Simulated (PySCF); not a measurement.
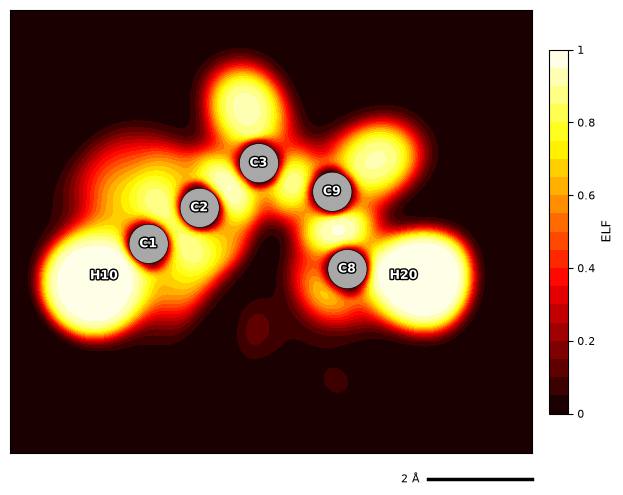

The picture shows: C9H12. ELF on the plane of atoms C3, C9 and C8. Grey discs cover the atomic cores.

Geometry: GFN2-xTB.

These are results of PBE0/pcSseg-1, SCF density, in a cyclohexane solvent model, non-relativistic (PySCF 2.14.0), not measurements.

The calculation's input:

```
{"job": {"xc": "PBE0", "basis": "pcSseg-1", "solvent": "cyclohexane", "kind": "nmr", "pop": true}, "charge": 0, "multiplicity": 1}
C      2.644583    -0.247655     1.279742
C      1.886005    -0.738632     0.491900
C      1.004946    -1.363151    -0.437975
C     -0.495305    -1.354945    -0.217419
C     -1.082938    -0.643763     0.985085
C     -1.488650     0.788517     0.641593
C     -0.298579     1.535684     0.051400
C      0.072824     0.957661    -1.313672
C      0.098304    -0.554621    -1.338042
H      3.307791     0.192969     1.962277
H      1.429475    -2.266146    -0.867144
H     -1.007737    -2.269737    -0.492820
H     -1.952317    -1.197800     1.344120
H     -0.347508    -0.617079     1.794227
H     -1.839437     1.292988     1.543725
H     -2.308389     0.777331    -0.080854
H      0.548225     1.453611     0.733657
H     -0.537053     2.594894    -0.065514
H      1.045253     1.347608    -1.627656
H     -0.667278     1.288063    -2.048697
H     -0.021136    -0.958853    -2.338404
```

Command:

```sh
OMP_NUM_THREADS=1 python ens_run.py task.json out
```

### What do the fields say about this system?

Atoms in the plane: C and H.
C–C (1.20 Å): the ELF peaks at about 0.85 between the atoms (a short, multiple covalent bond).
C–H (1.05 Å): the ELF climbs to about 1 towards the hydrogen, as it does in any bond to H: an ordinary covalent bond to hydrogen.

Time and hardware: the PBE0/pcSseg-1 NMR shielding run behind this (21 atoms in its input) took 2.2 min of wall time on one thread of Intel Xeon at 2.5 GHz, with a peak memory of 1.2 GiB. The host was shared with other jobs.
